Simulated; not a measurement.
**Run report: Nb₂N, single-point calculation**

- system: Nb₂N (slab, 6 atoms in the cell)
- method: DFT PBE+D3(BJ), scalar-relativistic, plane waves, PAW, no spin polarisation

Figures and captions count atoms from 1; the log counts them from 0 in places.

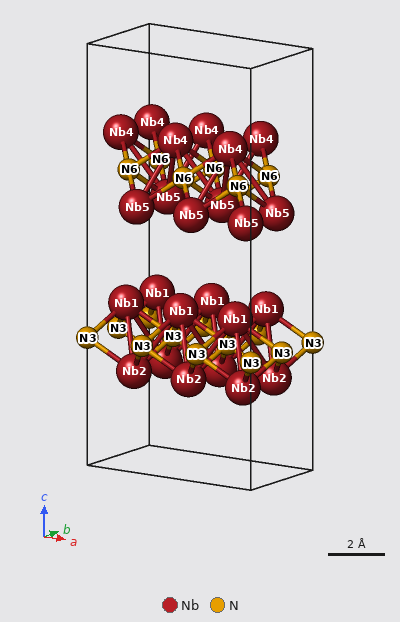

**Figure 1.** The structure (ball-and-stick view of the 3 × 2 repeat of the cell, with the vacuum cut short, seen slightly off an axis; atoms are numbered from 1 in the order of the input).

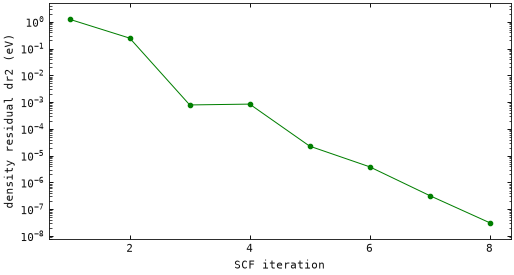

**Figure 2.** Convergence of the self-consistent field: density residual dr2 against the SCF iteration. The residual falls almost steadily, with no more than small rises.

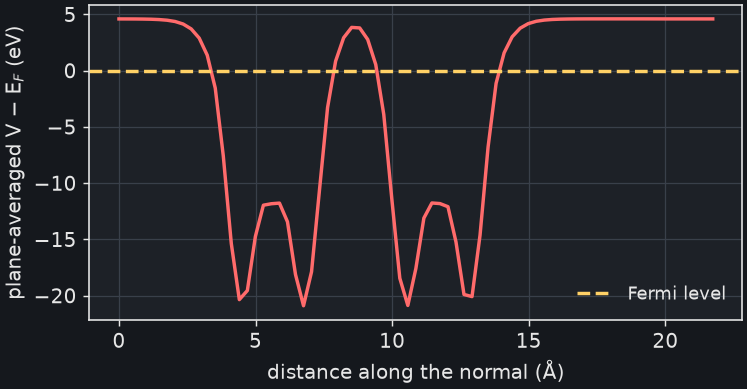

**Figure 3.** Plane average of the electrostatic potential energy of an electron across the cell, from the Fermi level. The vacuum level lies 4.61 eV above the Fermi level.

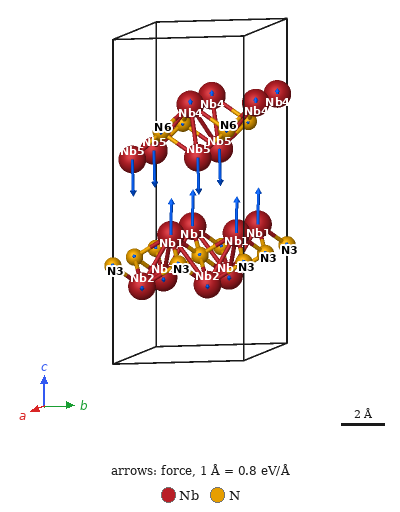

**Figure 4.** Forces on the atoms as blue arrows (ball-and-stick view of the 2 × 2 repeat of the cell, with the vacuum cut short, seen slightly off an axis; atoms are numbered from 1 in the order of the input). The largest act on Nb5 (1.41 eV/Å); Nb1 (1.39 eV/Å). The geometry is not a stationary point of this energy.

The input and output of the run follow.

## Input file
```yaml
crystal:
  lattice:
    - [3.115169428, 0.0, 0.0]
    - [-1.557584714, 2.6978158617, 0.0]
    - [0.0, 0.0, 22.0294290954]
  atoms:
    - { symbol: Nb, position: [0.3333333333, 0.6666666667, 0.3070762532] }
    - { symbol: Nb, position: [0.6666666667, 0.3333333333, 0.2042722024] }
    - { symbol: "N", position: [0.0, 0.0, 0.2556742278] }
    - { symbol: Nb, position: [1.1111111111, -0.1111111111, 0.5810150159] }
    - { symbol: Nb, position: [0.7777777778, 0.2222222222, 0.4782109651] }
    - { symbol: "N", position: [1.4444444444, 0.5555555556, 0.5296129905] }
basis:
  ecutwfc: 420
kpoints:
  mp_grid: { grid: [12, 12, 1] }
hamiltonian:
  xc: pbe
  dispersion: d3bj
scf:
  occupations: { method: gaussian, width: 0.1 }
output:
  forces: true
  eigenvalues: true
efield:
  axis: 3
  dipole_correction: true
  ramp_width: 0.04
```

Launched with:
```bash
dft run input.yaml --threads 1 --pin off --max-ram 3072MiB --backend cpu --events-out ev --progress --plain --runs-dir out
```

## The program's output
```
Engine: dft, x86_64-unknown-linux-gnu
Pseudopotentials: kind: paw
Pseudopotential: Nb, paw, valence charge 13, recommended cutoff 420 eV (normal), Nb.paw
Pseudopotential: N, paw, valence charge 5, recommended cutoff 420 eV (normal), N.paw
Functional definition: PBE
  parameter kappa = 0.804
  parameter beta = 0.06672455060314922
  exchange = pbe_x(kappa = kappa, mu = beta*pi^2/3)
  correlation = pbe_c(beta = beta)
Crystal: 6 atoms, lattice volume = 185.139 Å³
Basis set: ecut = 420 eV, 3577 PW (Γ), exchange–correlation on 48×48×300 points (8 copies of the dense FFT grid, shifted against one another)
Bands: 38, of which v1, the nominal top of the filled ones, is band 31 counted from 1 (30 counted from 0)
Symmetry: 2 space group operations
Space group: Cm (ITA 8), of the structure as read, at distance tolerance 5.7e-5 Å
k-points: 43 of 144 (time reversal used)
Non-local potential: Nb, projectors of the file, l = 0: 3, l = 1: 2, l = 2: 2, l = 3: 1
Non-local potential: N, projectors of the file, l = 0: 2, l = 1: 2, l = 2: 1
PAW form: soft (Blöchl's): semilocal exchange-correlation on the pseudo side does not see the compensation charge
PAW one-centre angular grid: Nb, 590 points (default); XC on 64 Gauss nodes
PAW one-centre angular grid: N, 110 points (default); XC on 64 Gauss nodes
Initial density: superposition of atomic densities (neutral atoms: chi_scale 0, normalization atom), corrected by the library's trained network
Initial wavefunctions: pseudopotential atomic-orbital guess
Functional: x = pbe(κ = 0.804, μ = 0.2195149727645171), c = pbe(β = 0.06672455060314922)
SCF iter   1: F=—  HF=-18979.763774 eV  |F-HF|=—  |Δ(HF+E_count)|=         —  Δρ=8.95e-3  dr2=1.23e0  ethr=1.77e-3  p=0.002 e·Å  D=1.50e-3 V/Å  ΔV_dip=-0.03 eV  dr2_dipole=7.26e-3  V_vac-E_F(+/−)=4.89/4.91 eV  ⟨swp⟩=7.5  Hψ=8167  notcnv=0
efield: sawtooth ramp at fractional position 0.8726 (placed from the atoms, in the widest stretch of the axis that holds none; the zero of the levels goes with the place), width 0.0400; the density the first Hamiltonian is built on has a dipole p = 0.002 e·Å; the dipole correction subtracts the counter field D = 1.50e-3 V/Å, which shifts the + side's vacuum level by -0.03 eV against the − side's; the planar-averaged density in the ramp window peaks in size at 1.2e-4 e/Å³
preconditioner: auto → LDOS  [metal: Δε(μ)=0.038 eV  Ē_g=6.837 eV  σ=0.100 eV  W_gap=0.21  n_scr=14 (ndim 8)  ℏωp=14.9 eV  f_vac=0.441  D(μ)=4.11/eV (n_scr^D=14)  β→1.0]
SCF iter   2: F=—  HF=-18979.733630 eV  |F-HF|=—  |Δ(HF+E_count)|=   3.01e-2  Δρ=3.91e-3  dr2=2.44e-1  ethr=1.77e-3  p=-0.001 e·Å  D=-1.07e-3 V/Å  ΔV_dip=0.02 eV  dr2_dipole=3.25e-3  V_vac-E_F(+/−)=4.59/4.57 eV  ⟨swp⟩=2.1  Hψ=2156  notcnv=0  defer=50
SCF iter   3: F=—  HF=-18979.725322 eV  |F-HF|=—  |Δ(HF+E_count)|=   8.31e-3  Δρ=5.93e-4  dr2=7.84e-4  ethr=3.94e-4  p=0.000 e·Å  D=5.08e-5 V/Å  ΔV_dip=-0.00 eV  dr2_dipole=2.55e-5  V_vac-E_F(+/−)=4.61/4.61 eV  ⟨swp⟩=1.4  Hψ=1683  notcnv=0  defer=57
SCF iter   4: F=—  HF=-18979.726042 eV  |F-HF|=—  |Δ(HF+E_count)|=   7.20e-4  Δρ=2.98e-4  dr2=8.42e-4  ethr=1.26e-6  p=-0.000 e·Å  D=-2.24e-4 V/Å  ΔV_dip=0.00 eV  dr2_dipole=9.36e-6  V_vac-E_F(+/−)=4.60/4.60 eV  ⟨swp⟩=3.2  Hψ=3291  notcnv=0  defer=57
SCF iter   5: F=—  HF=-18979.726015 eV  |F-HF|=—  |Δ(HF+E_count)|=   2.62e-5  Δρ=7.72e-5  dr2=2.27e-5  ethr=1.26e-6  p=-0.000 e·Å  D=-1.27e-4 V/Å  ΔV_dip=0.00 eV  dr2_dipole=2.59e-7  V_vac-E_F(+/−)=4.61/4.61 eV  ⟨swp⟩=2.0  Hψ=1879  notcnv=0  defer=57
SCF iter   6: F=—  HF=-18979.725858 eV  |F-HF|=—  |Δ(HF+E_count)|=   1.57e-4  Δρ=2.09e-5  dr2=3.85e-6  ethr=3.66e-8  p=-0.000 e·Å  D=-2.07e-4 V/Å  ΔV_dip=0.00 eV  dr2_dipole=4.60e-7  V_vac-E_F(+/−)=4.61/4.60 eV  ⟨swp⟩=3.1  Hψ=2811  notcnv=0  defer=50
SCF iter   7: F=—  HF=-18979.725858 eV  |F-HF|=—  |Δ(HF+E_count)|=   3.48e-8  Δρ=6.94e-6  dr2=3.25e-7  ethr=6.22e-9  p=-0.000 e·Å  D=-1.83e-4 V/Å  ΔV_dip=0.00 eV  dr2_dipole=9.36e-10  V_vac-E_F(+/−)=4.61/4.60 eV  ⟨swp⟩=2.7  Hψ=2636  notcnv=0  defer=50
SCF iter   8: F=-18979.725858 eV  HF=-18979.725858 eV  |F-HF|=2.72e-8  |Δ(HF+E_count)|=   1.30e-8  Δρ=2.15e-6  dr2=3.16e-8  ethr=1.61e-10  p=-0.000 e·Å  D=-1.92e-4 V/Å  ΔV_dip=0.00 eV  dr2_dipole=1.83e-11  V_vac-E_F(+/−)=4.61/4.60 eV  ⟨swp⟩=13.0  Hψ=7959  notcnv=0
SCF 1 converged in 8 iterations: F = -18979.725858 eV  dr2 = 3.16e-8
  greatest PAW one-centre occupation: 0.998 electrons in one spin orbital (limit 2), on the Nb atom at site 3 (counted from 0), in its partial waves of l = 0
SCF converged after 8 iterations
Free energy (F): -18979.725858 eV
Harris-Foulkes:  -18979.725858 eV  (|F-HF|=2.72e-8)
Internal energy: -18979.704531 eV  (E = F + TS)
E sigma→0 (E₀):  -18979.715195 eV
Entropy (-TS):   -0.021327 eV (-3.554 meV/atom)
Fermi energy:    5.731104 eV
Dipole field:    D = -0.000198 V/Å  (p = -0.000202 e·Å, saw-weighted, corrected)
Work function:   Φ+ = 4.6082 eV   Φ− = 4.6039 eV
Levels:          The Fermi level and band energies are counted from a zero that moves with the ramp; work functions are not
--- Per-component energies (eV) ---
  E_band       = -1013.232300
  E_kinetic    = 1839.690364
  E_local      = -41943.874689  (includes V_loc(G=0)·N_el)
  E_nonlocal   = 568.306450
  E_hartree    = 19995.670474
  E_xc         = -820.419289
  E_vxc        = -1002.224468  (∫ρ·V_xc dr)
  E_paw        = -12547.062202  (= ΣΔE_a)
  E_vpaw       = -466.453817  (= ΣTr[D̂ρ^β])
  E_aug_tail   = 0.000224  (compensation charges beyond the density's cutoff)
  E_efield     = 0.000000  (sawtooth field / dipole correction)
  E_vefield    = 0.000000  (∫n·V_field dr)
  E_ewald      = 13930.275500
  E_disp       = -2.291362  (pairwise vdW)
  E_smearing   = -0.021327  (= −TS)
  E_closure    = 0.000000  (closes the sum)
  Σ components = -18979.725858   (vs F -18979.725858, Δ=0.00e0)
--- Forces (eV/Å), atoms counted from 1 ---
  atom   1  Nb    -0.01852690     0.01069651     1.39010099
  atom   2  Nb    -0.00887786     0.00512563    -0.19152418
  atom   3  N      0.04948725    -0.02857148     0.10371737
  atom   4  Nb     0.00123058    -0.00071048     0.21984393
  atom   5  Nb    -0.04850155     0.02800238    -1.41327834
  atom   6  N      0.02519184    -0.01454451    -0.10883296
  max |Σ_I F_I| component: 2.68e-5 eV/Å
--- Band table (eV; the first three rows and the last of 43) ---
  k-point 0: bands = ["-49.8865", "-49.8838", "-49.7239", "-49.7227", "-26.5281", "-26.5199", "-25.6240", "-25.6216", "-25.6172", "-25.6168", "-25.6143", "-25.6065", "-25.4948", "-25.4941", "-25.4901", "-25.4895", "-10.7707", "-10.7632", "-2.0708", "-2.0473", "-0.7838", "-0.7824", "-0.7809", "-0.7807", "3.0647", "4.2636", "4.5340", "4.7661", "4.7765", "4.7804", "4.7879", "5.0381", "5.0504", "6.6692", "6.6882", "6.6988", "6.7209", "7.1205"]
  k-point 1: bands = ["-49.8785", "-49.8758", "-49.7206", "-49.7194", "-26.5158", "-26.5081", "-25.7056", "-25.7012", "-25.6416", "-25.6394", "-25.5884", "-25.5829", "-25.5282", "-25.5273", "-25.4958", "-25.4956", "-10.7381", "-10.7316", "-1.9180", "-1.8960", "-0.9066", "-0.8943", "-0.7480", "-0.7465", "3.1939", "4.2967", "4.3168", "4.4938", "4.6972", "4.9030", "4.9083", "5.0911", "5.1169", "6.0588", "6.2943", "6.6225", "6.6419", "7.3890"]
  k-point 2: bands = ["-49.8562", "-49.8535", "-49.7120", "-49.7110", "-26.4851", "-26.4791", "-25.8612", "-25.8572", "-25.6906", "-25.6887", "-25.6424", "-25.6414", "-25.5752", "-25.5691", "-25.5066", "-25.5065", "-10.6621", "-10.6581", "-1.5599", "-1.5372", "-1.1147", "-1.0876", "-0.6675", "-0.6659", "3.3332", "3.6718", "3.8002", "4.5881", "4.6569", "4.9129", "5.2279", "5.2531", "5.2662", "5.9868", "6.3246", "6.6958", "6.7178", "7.3601"]
  k-point 42: bands = ["-49.7503", "-49.7462", "-49.6906", "-49.6904", "-26.5466", "-26.5447", "-26.3689", "-26.3653", "-25.8600", "-25.8578", "-25.8521", "-25.8487", "-25.6772", "-25.6697", "-25.5710", "-25.5697", "-10.5412", "-10.5390", "-1.7392", "-1.7068", "-0.5457", "-0.5381", "-0.3039", "-0.3004", "2.1015", "2.1078", "4.8351", "5.4844", "5.5217", "6.0015", "6.5527", "6.9927", "7.1343", "7.4434", "7.5081", "7.6555", "7.7071", "7.8714"]
```

## Results in brief

```json
{"quantity": "outcome", "value": "converged"}
{"quantity": "electrons treated", "value": "62"}
{"quantity": "free energy", "value": "−18979.7259 eV"}
{"quantity": "work function, top face", "value": "4.61 eV"}
{"quantity": "work function, bottom face", "value": "4.60 eV"}
{"quantity": "Fermi energy", "value": "5.731 eV"}
{"quantity": "gap on the k-point mesh", "value": "none (metallic)"}
{"quantity": "work function (upper face)", "value": "4.61 eV"}
{"quantity": "largest force (length of the vector)", "value": "1.414 eV/Å"}
{"quantity": "hardware", "value": "1 thread of Intel Xeon @ 2.50GHz (Skylake/Cascade Lake), 32 GiB of memory available, shared host"}
{"quantity": "wall time", "value": "21 s"}
{"quantity": "peak memory", "value": "0.57 GiB"}
```
